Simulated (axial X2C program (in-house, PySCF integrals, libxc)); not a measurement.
PtLi: relativistic diatomic calculation

System: PtLi, single determinant with M_S = 1/2 and |Λ| = 2.
Method: PBE0, spin-free X2C-1e, Pt dyall-cv3z, Li dyall-cv3z (cores contracted) (axial X2C program (in-house, PySCF integrals, libxc)).

## Results in brief

```
                    quantity                                                                 value
                     outcome                                                             converged
              bond length rₑ                                                               2.274 Å
                          ωₑ                                                            472.7 cm⁻¹
       energy at the minimum                                                  −18423.36338 hartree
   depth below the fragments                                                               2.59 eV
largest ⟨S²⟩ along the curve                                                                  0.75
                    hardware  1 thread of Arm Neoverse V2, 24 GiB of memory available, shared host
                   wall time                                                                 7.4 s
                 peak memory                                                              0.73 GiB
```

## Notes

Limits: 5 of the 10 points asked for were kept.

## Input
```
{"zs": [78, 3], "q": 0, "bas": ["dyall-cv3z", "dyall-cv3z"], "levels": ["PBE0", "HF", "B97-3"], "cc": true, "r0": 2.56, "thr": -2.0, "nmax": 90, "npts": 10, "nst": 2, "ntry": 6}
```

The line is the task of a batch: nuclear charges, charge, bases, the levels to run, a first guess of the distance and further settings. This report covers PBE0 without spin-orbit coupling. The log is that of the reference distance 2.275 Å, started from orbitals converged before.

The run was one of a batch that the task file lists, launched with:
```bash
python <driver script> task.json out
```

## Output
```
spin-free X2C-1e  PBE0
basis functions 219  fitting functions 1045  grid points 5085
iter        total energy     max residual
   1     -18423.363391049     5.95e-05
   2     -18423.363391161     5.89e-05
   3     -18423.363391231     3.08e-05
   4     -18423.363391233     2.47e-05
   5     -18423.363391243     5.45e-06
   6     -18423.363391243     7.98e-06
converged
one-electron -25373.11969434  Coulomb 7258.36497550  exact exchange -89.36960293  xc functional -273.66872545  nuclear repulsion 54.42965598
```

## The points of the curve

| R (Å) | E (hartree) | dipole (D; origin at the first atom, positive when the second is positive) | highest filled (eV) | lowest empty (eV) |
| --- | --- | --- | --- | --- |
| 2.139 | −18423.361206 | 5.09 | −5.40 | −2.72 |
| 2.207 | −18423.362877 | 5.30 | −5.34 | −2.63 |
| 2.275 | −18423.363391 | 5.52 | −5.28 | −2.56 |
| 2.355 | −18423.362754 | 5.78 | −5.21 | −2.47 |
| 2.434 | −18423.361152 | 6.03 | −5.15 | −2.40 |

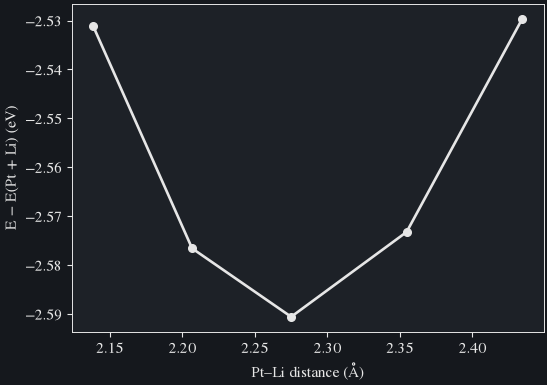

Figure 1. Energy at 5 bond lengths, for one set of occupations held fixed; the line joins the points. A polynomial of degree 3 through 5 points gives rₑ = 2.274 Å, ωₑ = 472.7 cm⁻¹ and Bₑ = 0.4816 cm⁻¹. The minimum lies 2.59 eV below Pt + Li, each computed as one determinant at the same level.

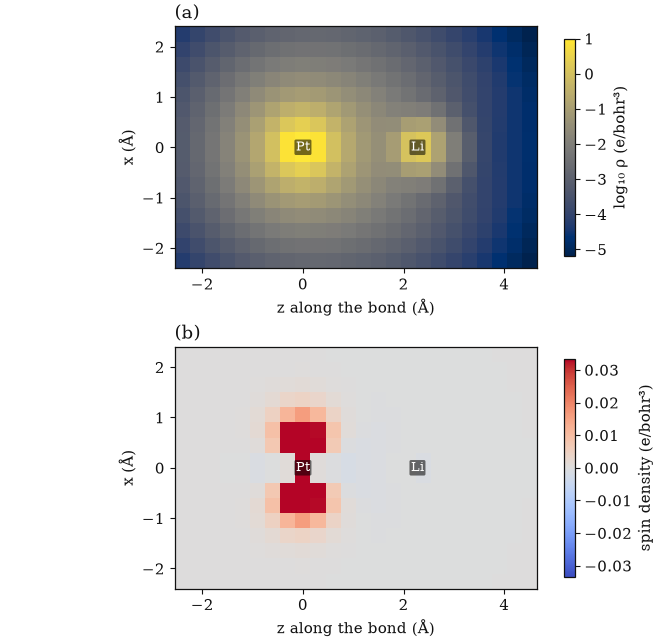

Figure 2. (a) electron density on a logarithmic scale; (b) spin density, in a plane that holds the axis, at 2.27 Å, on points 0.3 Å apart (one half computed, the other mirrored); the structure near the nuclei is finer than these points.

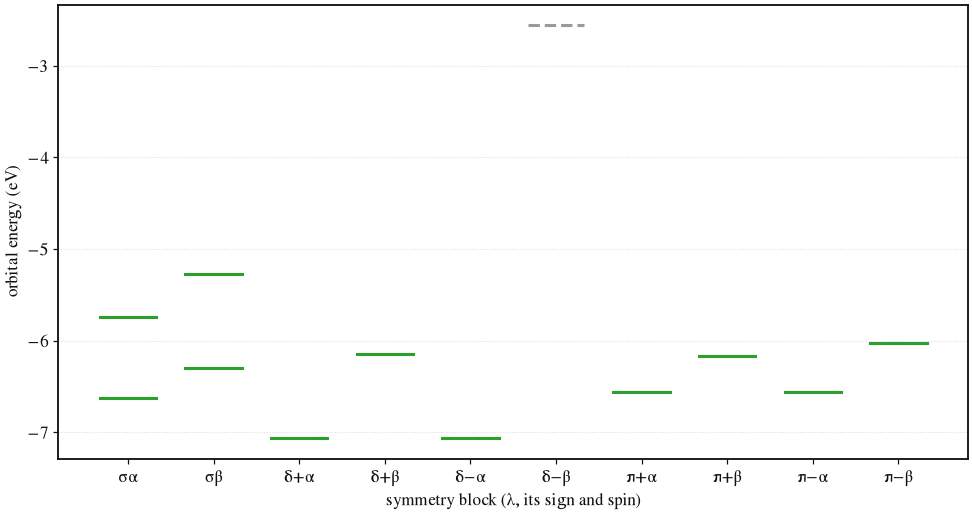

Figure 3. Orbital energies near the frontier at 2.27 Å, filled (solid) and empty (dashed); a label such as π−α means λ = −1 and α spin. The highest filled orbital (σβ; 48 % Pt s, 21 % Pt d) lies at −5.28 eV, the lowest empty one (δ−β; 99 % Pt d) at −2.56 eV.
